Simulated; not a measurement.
# arsenene bilayer, AA': dipole of the cell against applied field, fitted and tested on a withheld row

System: arsenene bilayer, AA', 4 As in the cell. Cell as run: a = 3.569, b = 3.569, c = 24.640 Å, angles 90.0, 90.0, 120.0°, 4 atoms. From the study “Arsenene bilayer (AA') in a perpendicular field”.

Method: plane-wave DFT, PBE-D3(BJ), built-in PAW (set soft_1); response to a field along the normal, atoms held; PAW set soft_1. The program's warnings: xc potential rough in thin density. Semilocal functionals give gaps that are too small, and excitons are not included. Spin-orbit coupling is left out.

Computed values, one withheld:

| applied field (V/Å) | dipole of the cell (e·Å) |
| --- | --- |
| -0.2 | -0.0998 |
| -0.1 | ? |
| 0 | 0.0000 |
| 0.1 | 0.0499 |
| 0.2 | 0.0998 |
| 0.35 | 0.1750 |

**Question.** What dipole of the cell should the row at applied field = -0.1 V/Å hold? Fit a suitable law to the other rows.

**Law.** In a weak field the induced dipole is proportional to the field, so the points should lie on a straight line whose intercept is the permanent dipole. In symbols, p = c0 + c1 F, with dipole of the cell in e·Å.

**Fit.** Least squares on 5 rows: the means are 0.09 for F and 0.04498 for the value; the sums about the means are Sxx = 0.172 and Sxy = 0.085919. So c1 = Sxy/Sxx = 0.499529 and c0 = 0.04498 − c1 × 0.09 = 2.2384e-5.

| applied field (V/Å) | computed | fit | computed − fit |
| --- | --- | --- | --- |
| -0.2 | -0.0998 | -0.09988 | 0.00008 |
| 0 | 0.0000 | 0.00002 | -0.00002 |
| 0.1 | 0.0499 | 0.04998 | -0.00008 |
| 0.2 | 0.0998 | 0.09993 | -0.00013 |
| 0.35 | 0.1750 | 0.17486 | 0.00014 |

The slope, 0.5 e Å²/V, is the response of the cell; times 14.40 eV Å it is a polarisability volume α of 7.19 Å³. Over the cell's area of 11.03 Å², 4πα/A = 8.19 Å, which in a slab model is d (1 − 1/ε).

**Prediction.** At applied field = -0.1 V/Å the law predicts -0.04993 e·Å. The computed value is -0.0499 e·Å, within one unit of its last digit of the prediction. The row lies between fitted rows, so this is an interpolation. The miss is of the size of the rounding of the printed values.

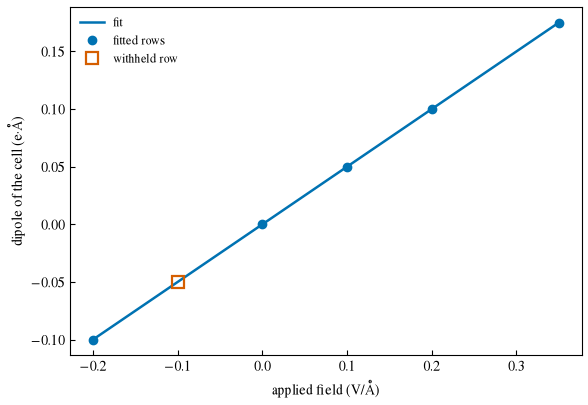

The rows, the fitted law and the withheld row.

Measured cost of this study's runs, whether or not they are used above (PBE-D3(BJ), As, 4 atoms, k-mesh 18×18×1, cutoff 420 eV), all on 4 threads of Arm Neoverse V1, shared host:

| run | runs | wall time |
| --- | --- | --- |
| SCF, bands and DOS | 2 | 30 to 31 s each |
| SCF and bands | 4 | 16 to 19 s each |

[Hosts, paths, dates, database ids (printed as entryN), source tags and the programs' standing remarks are cut or masked in the printed files.]

[Maps of the electrostatic potential energy from the program leave out the sawtooth potential of an applied field or a dipole correction, so their vacuum need not be flat; planar profiles and work functions include it.]
